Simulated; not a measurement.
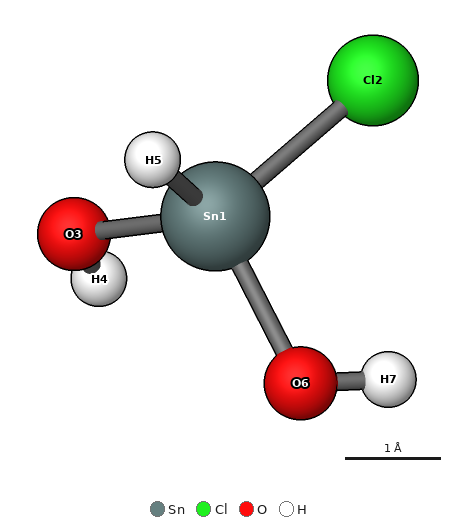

**Figure 1.** The structure as given in the input (ball-and-stick view, seen at a tilt; atoms are numbered from 1 in the order of the input). Sticks mark near contacts. Bond lengths as drawn: Cl–Sn 2.37 Å, H–O 0.97 Å, H–Sn 1.70 Å and O–Sn 1.98 Å.

# Molecular dynamics of SnH₃ClO₂ (part 1 of 5)

- system: SnH₃ClO₂
- method: RKS B3LYP-D4/def2-SVP

It belongs to a series of runs on one base structure; here: dynamics from the start. Figures and captions count atoms from 1; the log counts them from 0 in places.

### What the program printed
```
Engine: dft, x86_64-unknown-linux-gnu
Functional definition: B3LYP
  parameter a0 = 0.2
  parameter ax = 0.72
  parameter ac = 0.81
  exchange = (1 - a0 - ax)*slater_x + ax*b88_x + a0*exact_x
  correlation = (1 - ac)*vwn_rpa_c + ac*lyp_c
981 factors; integrals over basis functions are off by at most 2.9e-4 eV
mean field evaluation 1: about -22483.4433 eV, gradient 7.5e1 eV
mean field evaluation 2: about -22435.2309 eV, gradient 1.6e2 eV
mean field evaluation 4: about -22493.4197 eV, gradient 9.0e0 eV
mean field evaluation 8: about -22493.6443 eV, gradient 2.5e-1 eV
mean field evaluation 16: about -22493.6445 eV, gradient 2.1e-5 eV
mean field -22493.64452440 eV, -826.6261895320 hartree, gradient 2.1e-5 eV, S^2 0.000000; 0 other end points of the search recorded, 0 dependent functions left out
the calculation of the forces begins
reference -22493.64476352 eV, -826.6261983193 hartree; 29, 29 occupied and 58, 58 virtual orbitals, 981 factors
md step     0: t =     0.00 fs  T =  1714.3 K (target 2000.0 K)  F+E_penalty+E_count = -22493.88840000 eV  E_kin = 1.551120 eV  (27 SCF iters)
these checks for a lower state are left out or cut short: starts, cluster_reference, orbital_swaps, neighbouring_geometries, increment
981 factors; integrals over basis functions are off by at most 2.9e-4 eV
mean field -22493.61922571 eV, -826.6252598222 hartree, gradient 1.0e-5 eV, S^2 0.000000; 0 other end points of the search recorded, 0 dependent functions left out
the calculation of the forces begins
reference -22493.61946646 eV, -826.6252686695 hartree; 29, 29 occupied and 58, 58 virtual orbitals, 981 factors
md step     1: t =     0.50 fs  T =  1672.3 K (target 2000.0 K)  F+E_penalty+E_count = -22493.86309342 eV  E_kin = 1.513144 eV  (31 SCF iters, 3 dispersion substeps)
[... from here on the SCF iterations and repeated set-up lines of each step are left out, up to the last step ...]
md step     2: t =     1.00 fs  T =  1571.1 K (target 2000.0 K)  F+E_penalty+E_count = -22493.79018801 eV  E_kin = 1.421589 eV  (31 SCF iters, 3 dispersion substeps)
md step     3: t =     1.50 fs  T =  1420.4 K (target 2000.0 K)  F+E_penalty+E_count = -22493.68831815 eV  E_kin = 1.285223 eV  (32 SCF iters, 3 dispersion substeps)
md step     4: t =     2.00 fs  T =  1257.4 K (target 2000.0 K)  F+E_penalty+E_count = -22493.58430383 eV  E_kin = 1.137734 eV  (32 SCF iters, 3 dispersion substeps)
md step     5: t =     2.50 fs  T =  1183.4 K (target 2000.0 K)  F+E_penalty+E_count = -22493.49889230 eV  E_kin = 1.070794 eV  (32 SCF iters, 3 dispersion substeps)
md step     6: t =     3.00 fs  T =  1128.7 K (target 2000.0 K)  F+E_penalty+E_count = -22493.44192926 eV  E_kin = 1.021269 eV  (32 SCF iters, 3 dispersion substeps)
md step     7: t =     3.50 fs  T =  1114.9 K (target 2000.0 K)  F+E_penalty+E_count = -22493.42057664 eV  E_kin = 1.008797 eV  (32 SCF iters, 3 dispersion substeps)
md step     8: t =     4.00 fs  T =  1057.7 K (target 2000.0 K)  F+E_penalty+E_count = -22493.43211564 eV  E_kin = 0.957054 eV  (32 SCF iters, 3 dispersion substeps)
md step     9: t =     4.50 fs  T =  1100.2 K (target 2000.0 K)  F+E_penalty+E_count = -22493.46905629 eV  E_kin = 0.995490 eV  (32 SCF iters, 3 dispersion substeps)
md step    10: t =     5.00 fs  T =  1146.5 K (target 2000.0 K)  F+E_penalty+E_count = -22493.51385692 eV  E_kin = 1.037414 eV  (32 SCF iters, 3 dispersion substeps)
md step    11: t =     5.50 fs  T =  1238.9 K (target 2000.0 K)  F+E_penalty+E_count = -22493.54471509 eV  E_kin = 1.121026 eV  (31 SCF iters, 3 dispersion substeps)
md step    12: t =     6.00 fs  T =  1251.5 K (target 2000.0 K)  F+E_penalty+E_count = -22493.53922441 eV  E_kin = 1.132370 eV  (32 SCF iters, 3 dispersion substeps)
md step    13: t =     6.50 fs  T =  1207.4 K (target 2000.0 K)  F+E_penalty+E_count = -22493.49348967 eV  E_kin = 1.092479 eV  (32 SCF iters, 3 dispersion substeps)
md step    14: t =     7.00 fs  T =  1093.1 K (target 2000.0 K)  F+E_penalty+E_count = -22493.42975774 eV  E_kin = 0.989094 eV  (29 SCF iters, 3 dispersion substeps)
md step    15: t =     7.50 fs  T =  1061.6 K (target 2000.0 K)  F+E_penalty+E_count = -22493.37873717 eV  E_kin = 0.960561 eV  (28 SCF iters, 3 dispersion substeps)
md step    16: t =     8.00 fs  T =  1118.7 K (target 2000.0 K)  F+E_penalty+E_count = -22493.36383103 eV  E_kin = 1.012201 eV  (27 SCF iters, 3 dispersion substeps)
md step    17: t =     8.50 fs  T =  1158.4 K (target 2000.0 K)  F+E_penalty+E_count = -22493.38508750 eV  E_kin = 1.048177 eV  (29 SCF iters, 3 dispersion substeps)
md step    18: t =     9.00 fs  T =  1147.1 K (target 2000.0 K)  F+E_penalty+E_count = -22493.42129833 eV  E_kin = 1.037908 eV  (32 SCF iters, 3 dispersion substeps)
md step    19: t =     9.50 fs  T =  1115.4 K (target 2000.0 K)  F+E_penalty+E_count = -22493.43861940 eV  E_kin = 1.009240 eV  (32 SCF iters, 3 dispersion substeps)
md step    20: t =    10.00 fs  T =  1019.2 K (target 2000.0 K)  F+E_penalty+E_count = -22493.42004843 eV  E_kin = 0.922212 eV  (32 SCF iters, 3 dispersion substeps)
md step    21: t =    10.50 fs  T =  1001.7 K (target 2000.0 K)  F+E_penalty+E_count = -22493.36772888 eV  E_kin = 0.906364 eV  (32 SCF iters, 3 dispersion substeps)
md step    22: t =    11.00 fs  T =   912.1 K (target 2000.0 K)  F+E_penalty+E_count = -22493.29396655 eV  E_kin = 0.825313 eV  (32 SCF iters, 3 dispersion substeps)
md step    23: t =    11.50 fs  T =   854.0 K (target 2000.0 K)  F+E_penalty+E_count = -22493.21837680 eV  E_kin = 0.772732 eV  (32 SCF iters, 3 dispersion substeps)
md step    24: t =    12.00 fs  T =   818.1 K (target 2000.0 K)  F+E_penalty+E_count = -22493.15977460 eV  E_kin = 0.740194 eV  (32 SCF iters, 3 dispersion substeps)
md step    25: t =    12.50 fs  T =   831.0 K (target 2000.0 K)  F+E_penalty+E_count = -22493.13757038 eV  E_kin = 0.751898 eV  (31 SCF iters, 3 dispersion substeps)
md step    26: t =    13.00 fs  T =   813.3 K (target 2000.0 K)  F+E_penalty+E_count = -22493.15708665 eV  E_kin = 0.735860 eV  (31 SCF iters, 3 dispersion substeps)
md step    27: t =    13.50 fs  T =   927.8 K (target 2000.0 K)  F+E_penalty+E_count = -22493.21013369 eV  E_kin = 0.839533 eV  (31 SCF iters, 3 dispersion substeps)
md step    28: t =    14.00 fs  T =  1047.4 K (target 2000.0 K)  F+E_penalty+E_count = -22493.28712466 eV  E_kin = 0.947699 eV  (31 SCF iters, 3 dispersion substeps)
md step    29: t =    14.50 fs  T =  1131.2 K (target 2000.0 K)  F+E_penalty+E_count = -22493.37530004 eV  E_kin = 1.023575 eV  (32 SCF iters, 3 dispersion substeps)
md step    30: t =    15.00 fs  T =  1194.6 K (target 2000.0 K)  F+E_penalty+E_count = -22493.44642389 eV  E_kin = 1.080932 eV  (32 SCF iters, 3 dispersion substeps)
md step    31: t =    15.50 fs  T =  1244.9 K (target 2000.0 K)  F+E_penalty+E_count = -22493.47543897 eV  E_kin = 1.126404 eV  (32 SCF iters, 3 dispersion substeps)
md step    32: t =    16.00 fs  T =  1219.2 K (target 2000.0 K)  F+E_penalty+E_count = -22493.45389875 eV  E_kin = 1.103161 eV  (31 SCF iters, 3 dispersion substeps)
md step    33: t =    16.50 fs  T =  1090.6 K (target 2000.0 K)  F+E_penalty+E_count = -22493.40086421 eV  E_kin = 0.986771 eV  (31 SCF iters, 3 dispersion substeps)
md step    34: t =    17.00 fs  T =  1048.0 K (target 2000.0 K)  F+E_penalty+E_count = -22493.34673712 eV  E_kin = 0.948253 eV  (31 SCF iters, 3 dispersion substeps)
md step    35: t =    17.50 fs  T =  1062.7 K (target 2000.0 K)  F+E_penalty+E_count = -22493.31273618 eV  E_kin = 0.961554 eV  (31 SCF iters, 3 dispersion substeps)
md step    36: t =    18.00 fs  T =   996.9 K (target 2000.0 K)  F+E_penalty+E_count = -22493.30234111 eV  E_kin = 0.901997 eV  (27 SCF iters, 3 dispersion substeps)
md step    37: t =    18.50 fs  T =   939.2 K (target 2000.0 K)  F+E_penalty+E_count = -22493.30420805 eV  E_kin = 0.849848 eV  (31 SCF iters, 3 dispersion substeps)
md step    38: t =    19.00 fs  T =   902.9 K (target 1993.4 K)  F+E_penalty+E_count = -22493.29975133 eV  E_kin = 0.816931 eV  (31 SCF iters, 3 dispersion substeps)
md step    39: t =    19.50 fs  T =   877.1 K (target 1980.1 K)  F+E_penalty+E_count = -22493.27041184 eV  E_kin = 0.793604 eV  (31 SCF iters, 3 dispersion substeps)
md step    40: t =    20.00 fs  T =   775.6 K (target 1966.8 K)  F+E_penalty+E_count = -22493.21782583 eV  E_kin = 0.701787 eV  (31 SCF iters, 3 dispersion substeps)
md step    41: t =    20.50 fs  T =   700.0 K (target 1953.5 K)  F+E_penalty+E_count = -22493.16061045 eV  E_kin = 0.633364 eV  (31 SCF iters, 3 dispersion substeps)
md step    42: t =    21.00 fs  T =   675.5 K (target 1940.3 K)  F+E_penalty+E_count = -22493.11591415 eV  E_kin = 0.611211 eV  (32 SCF iters, 3 dispersion substeps)
md step    43: t =    21.50 fs  T =   594.4 K (target 1927.0 K)  F+E_penalty+E_count = -22493.09580609 eV  E_kin = 0.537828 eV  (32 SCF iters, 3 dispersion substeps)
md step    44: t =    22.00 fs  T =   578.6 K (target 1913.7 K)  F+E_penalty+E_count = -22493.10141831 eV  E_kin = 0.523547 eV  (31 SCF iters, 3 dispersion substeps)
md step    45: t =    22.50 fs  T =   616.3 K (target 1900.4 K)  F+E_penalty+E_count = -22493.13283255 eV  E_kin = 0.557672 eV  (32 SCF iters, 3 dispersion substeps)
md step    46: t =    23.00 fs  T =   658.9 K (target 1887.2 K)  F+E_penalty+E_count = -22493.18444438 eV  E_kin = 0.596214 eV  (29 SCF iters, 3 dispersion substeps)
md step    47: t =    23.50 fs  T =   818.6 K (target 1873.9 K)  F+E_penalty+E_count = -22493.24168977 eV  E_kin = 0.740676 eV  (29 SCF iters, 3 dispersion substeps)
md step    48: t =    24.00 fs  T =   905.7 K (target 1860.6 K)  F+E_penalty+E_count = -22493.28677656 eV  E_kin = 0.819528 eV  (29 SCF iters, 3 dispersion substeps)
md step    49: t =    24.50 fs  T =   987.1 K (target 1847.3 K)  F+E_penalty+E_count = -22493.30382438 eV  E_kin = 0.893111 eV  (28 SCF iters, 3 dispersion substeps)
md step    50: t =    25.00 fs  T =   969.0 K (target 1834.1 K)  F+E_penalty+E_count = -22493.29283090 eV  E_kin = 0.876807 eV  (28 SCF iters, 3 dispersion substeps)
md step    51: t =    25.50 fs  T =   938.3 K (target 1820.8 K)  F+E_penalty+E_count = -22493.27890842 eV  E_kin = 0.848970 eV  (28 SCF iters, 3 dispersion substeps)
md step    52: t =    26.00 fs  T =   997.1 K (target 1807.5 K)  F+E_penalty+E_count = -22493.29105753 eV  E_kin = 0.902218 eV  (28 SCF iters, 3 dispersion substeps)
md step    53: t =    26.50 fs  T =  1039.5 K (target 1794.2 K)  F+E_penalty+E_count = -22493.33937464 eV  E_kin = 0.940571 eV  (28 SCF iters, 3 dispersion substeps)
md step    54: t =    27.00 fs  T =  1087.6 K (target 1781.0 K)  F+E_penalty+E_count = -22493.40658726 eV  E_kin = 0.984094 eV  (28 SCF iters, 3 dispersion substeps)
md step    55: t =    27.50 fs  T =  1148.6 K (target 1767.7 K)  F+E_penalty+E_count = -22493.45308357 eV  E_kin = 1.039273 eV  (27 SCF iters, 3 dispersion substeps)
md step    56: t =    28.00 fs  T =  1221.6 K (target 1754.4 K)  F+E_penalty+E_count = -22493.45211045 eV  E_kin = 1.105368 eV  (28 SCF iters, 3 dispersion substeps)
md step    57: t =    28.50 fs  T =  1098.4 K (target 1741.2 K)  F+E_penalty+E_count = -22493.39738460 eV  E_kin = 0.993820 eV  (28 SCF iters, 3 dispersion substeps)
md step    58: t =    29.00 fs  T =   972.5 K (target 1727.9 K)  F+E_penalty+E_count = -22493.30876708 eV  E_kin = 0.879980 eV  (31 SCF iters, 3 dispersion substeps)
md step    59: t =    29.50 fs  T =   919.9 K (target 1714.6 K)  F+E_penalty+E_count = -22493.21636576 eV  E_kin = 0.832369 eV  (31 SCF iters, 3 dispersion substeps)
md step    60: t =    30.00 fs  T =   836.8 K (target 1701.3 K)  F+E_penalty+E_count = -22493.14428452 eV  E_kin = 0.757128 eV  (32 SCF iters, 3 dispersion substeps)
md step    61: t =    30.50 fs  T =   837.1 K (target 1688.1 K)  F+E_penalty+E_count = -22493.10491412 eV  E_kin = 0.757401 eV  (31 SCF iters, 3 dispersion substeps)
md step    62: t =    31.00 fs  T =   824.1 K (target 1674.8 K)  F+E_penalty+E_count = -22493.11108274 eV  E_kin = 0.745629 eV  (32 SCF iters, 3 dispersion substeps)
md step    63: t =    31.50 fs  T =   855.2 K (target 1661.5 K)  F+E_penalty+E_count = -22493.16452651 eV  E_kin = 0.773841 eV  (32 SCF iters, 3 dispersion substeps)
md step    64: t =    32.00 fs  T =   942.3 K (target 1648.2 K)  F+E_penalty+E_count = -22493.24609155 eV  E_kin = 0.852573 eV  (32 SCF iters, 3 dispersion substeps)
md step    65: t =    32.50 fs  T =   972.9 K (target 1635.0 K)  F+E_penalty+E_count = -22493.33215376 eV  E_kin = 0.880286 eV  (28 SCF iters, 3 dispersion substeps)
md step    66: t =    33.00 fs  T =  1033.0 K (target 1621.7 K)  F+E_penalty+E_count = -22493.39594833 eV  E_kin = 0.934662 eV  (29 SCF iters, 3 dispersion substeps)
md step    67: t =    33.50 fs  T =  1025.7 K (target 1608.4 K)  F+E_penalty+E_count = -22493.41721203 eV  E_kin = 0.928070 eV  (28 SCF iters, 3 dispersion substeps)
md step    68: t =    34.00 fs  T =  1045.1 K (target 1595.1 K)  F+E_penalty+E_count = -22493.38939835 eV  E_kin = 0.945667 eV  (29 SCF iters, 3 dispersion substeps)
md step    69: t =    34.50 fs  T =   994.9 K (target 1581.9 K)  F+E_penalty+E_count = -22493.32905320 eV  E_kin = 0.900221 eV  (29 SCF iters, 3 dispersion substeps)
md step    70: t =    35.00 fs  T =   960.4 K (target 1568.6 K)  F+E_penalty+E_count = -22493.27418302 eV  E_kin = 0.869015 eV  (29 SCF iters, 3 dispersion substeps)
md step    71: t =    35.50 fs  T =   958.3 K (target 1555.3 K)  F+E_penalty+E_count = -22493.26724436 eV  E_kin = 0.867072 eV  (28 SCF iters, 3 dispersion substeps)
md step    72: t =    36.00 fs  T =  1027.8 K (target 1542.0 K)  F+E_penalty+E_count = -22493.32068560 eV  E_kin = 0.929940 eV  (28 SCF iters, 3 dispersion substeps)
md step    73: t =    36.50 fs  T =  1144.8 K (target 1528.8 K)  F+E_penalty+E_count = -22493.38372645 eV  E_kin = 1.035797 eV  (29 SCF iters, 3 dispersion substeps)
md step    74: t =    37.00 fs  T =  1284.7 K (target 1515.5 K)  F+E_penalty+E_count = -22493.40018034 eV  E_kin = 1.162458 eV  (27 SCF iters, 3 dispersion substeps)
md step    75: t =    37.50 fs  T =  1163.3 K (target 1502.2 K)  F+E_penalty+E_count = -22493.35120991 eV  E_kin = 1.052539 eV  (31 SCF iters, 3 dispersion substeps)
md step    76: t =    38.00 fs  T =  1122.2 K (target 1488.9 K)  F+E_penalty+E_count = -22493.25656530 eV  E_kin = 1.015390 eV  (32 SCF iters, 3 dispersion substeps)
md step    77: t =    38.50 fs  T =   978.4 K (target 1475.7 K)  F+E_penalty+E_count = -22493.14813323 eV  E_kin = 0.885283 eV  (32 SCF iters, 3 dispersion substeps)
md step    78: t =    39.00 fs  T =   949.2 K (target 1462.4 K)  F+E_penalty+E_count = -22493.06011460 eV  E_kin = 0.858900 eV  (32 SCF iters, 3 dispersion substeps)
md step    79: t =    39.50 fs  T =   898.0 K (target 1449.1 K)  F+E_penalty+E_count = -22493.01706827 eV  E_kin = 0.812518 eV  (32 SCF iters, 3 dispersion substeps)
md step    80: t =    40.00 fs  T =   920.1 K (target 1435.8 K)  F+E_penalty+E_count = -22493.03526903 eV  E_kin = 0.832547 eV  (33 SCF iters, 3 dispersion substeps)
md step    81: t =    40.50 fs  T =  1024.7 K (target 1422.6 K)  F+E_penalty+E_count = -22493.11515978 eV  E_kin = 0.927193 eV  (33 SCF iters, 3 dispersion substeps)
md step    82: t =    41.00 fs  T =  1146.4 K (target 1409.3 K)  F+E_penalty+E_count = -22493.23028799 eV  E_kin = 1.037294 eV  (32 SCF iters, 3 dispersion substeps)
md step    83: t =    41.50 fs  T =  1303.5 K (target 1396.0 K)  F+E_penalty+E_count = -22493.34979634 eV  E_kin = 1.179404 eV  (32 SCF iters, 3 dispersion substeps)
md step    84: t =    42.00 fs  T =  1401.4 K (target 1382.7 K)  F+E_penalty+E_count = -22493.43922967 eV  E_kin = 1.268028 eV  (32 SCF iters, 3 dispersion substeps)
md step    85: t =    42.50 fs  T =  1384.6 K (target 1369.5 K)  F+E_penalty+E_count = -22493.45950997 eV  E_kin = 1.252854 eV  (31 SCF iters, 3 dispersion substeps)
md step    86: t =    43.00 fs  T =  1390.2 K (target 1356.2 K)  F+E_penalty+E_count = -22493.40330606 eV  E_kin = 1.257855 eV  (31 SCF iters, 3 dispersion substeps)
md step    87: t =    43.50 fs  T =  1310.7 K (target 1342.9 K)  F+E_penalty+E_count = -22493.30538042 eV  E_kin = 1.185964 eV  (31 SCF iters, 3 dispersion substeps)
md step    88: t =    44.00 fs  T =  1237.2 K (target 1329.6 K)  F+E_penalty+E_count = -22493.23693647 eV  E_kin = 1.119429 eV  (31 SCF iters, 3 dispersion substeps)
md step    89: t =    44.50 fs  T =  1195.2 K (target 1316.4 K)  F+E_penalty+E_count = -22493.26429363 eV  E_kin = 1.081408 eV  (30 SCF iters, 3 dispersion substeps)
md step    90: t =    45.00 fs  T =  1287.8 K (target 1303.1 K)  F+E_penalty+E_count = -22493.37143443 eV  E_kin = 1.165210 eV  (31 SCF iters, 3 dispersion substeps)
md step    91: t =    45.50 fs  T =  1424.5 K (target 1289.8 K)  F+E_penalty+E_count = -22493.46966287 eV  E_kin = 1.288942 eV  (31 SCF iters, 3 dispersion substeps)
md step    92: t =    46.00 fs  T =  1420.0 K (target 1276.5 K)  F+E_penalty+E_count = -22493.49654656 eV  E_kin = 1.284843 eV  (28 SCF iters, 3 dispersion substeps)
md step    93: t =    46.50 fs  T =  1352.7 K (target 1263.3 K)  F+E_penalty+E_count = -22493.44611617 eV  E_kin = 1.223907 eV  (31 SCF iters, 3 dispersion substeps)
md step    94: t =    47.00 fs  T =  1179.2 K (target 1250.0 K)  F+E_penalty+E_count = -22493.34740787 eV  E_kin = 1.066935 eV  (31 SCF iters, 3 dispersion substeps)
md step    95: t =    47.50 fs  T =  1068.9 K (target 1236.7 K)  F+E_penalty+E_count = -22493.23223485 eV  E_kin = 0.967161 eV  (31 SCF iters, 3 dispersion substeps)
md step    96: t =    48.00 fs  T =   924.1 K (target 1223.5 K)  F+E_penalty+E_count = -22493.13527891 eV  E_kin = 0.836138 eV  (31 SCF iters, 3 dispersion substeps)
md step    97: t =    48.50 fs  T =   841.0 K (target 1210.2 K)  F+E_penalty+E_count = -22493.08432458 eV  E_kin = 0.760984 eV  (31 SCF iters, 3 dispersion substeps)
md step    98: t =    49.00 fs  T =   834.9 K (target 1196.9 K)  F+E_penalty+E_count = -22493.08689166 eV  E_kin = 0.755444 eV  (32 SCF iters, 3 dispersion substeps)
md step    99: t =    49.50 fs  T =   858.7 K (target 1183.6 K)  F+E_penalty+E_count = -22493.13919861 eV  E_kin = 0.776984 eV  (32 SCF iters, 3 dispersion substeps)
md step   100: t =    50.00 fs  T =   964.5 K (target 1170.4 K)  F+E_penalty+E_count = -22493.22106543 eV  E_kin = 0.872728 eV  (31 SCF iters, 3 dispersion substeps)
md step   101: t =    50.50 fs  T =  1041.0 K (target 1157.1 K)  F+E_penalty+E_count = -22493.29844470 eV  E_kin = 0.941879 eV  (31 SCF iters, 3 dispersion substeps)
md step   102: t =    51.00 fs  T =  1054.8 K (target 1143.8 K)  F+E_penalty+E_count = -22493.32997487 eV  E_kin = 0.954373 eV  (31 SCF iters, 3 dispersion substeps)
md step   103: t =    51.50 fs  T =   986.5 K (target 1130.5 K)  F+E_penalty+E_count = -22493.28182571 eV  E_kin = 0.892647 eV  (31 SCF iters, 3 dispersion substeps)
md step   104: t =    52.00 fs  T =   807.7 K (target 1117.3 K)  F+E_penalty+E_count = -22493.15394874 eV  E_kin = 0.730856 eV  (31 SCF iters, 3 dispersion substeps)
```

The B3LYP-D4/def2-SVP dynamics run behind this (7 atoms in its input) took 4.9 min of wall time on one thread of AMD EPYC 9R45 (Zen 5), with a peak memory of 0.2 GiB. The command was `dft run input.yaml --threads 1 --pin off --max-ram 2048MiB --backend cpu --events-out ev --progress --plain --runs-dir out`. The host was shared with other jobs. The program was a development build.
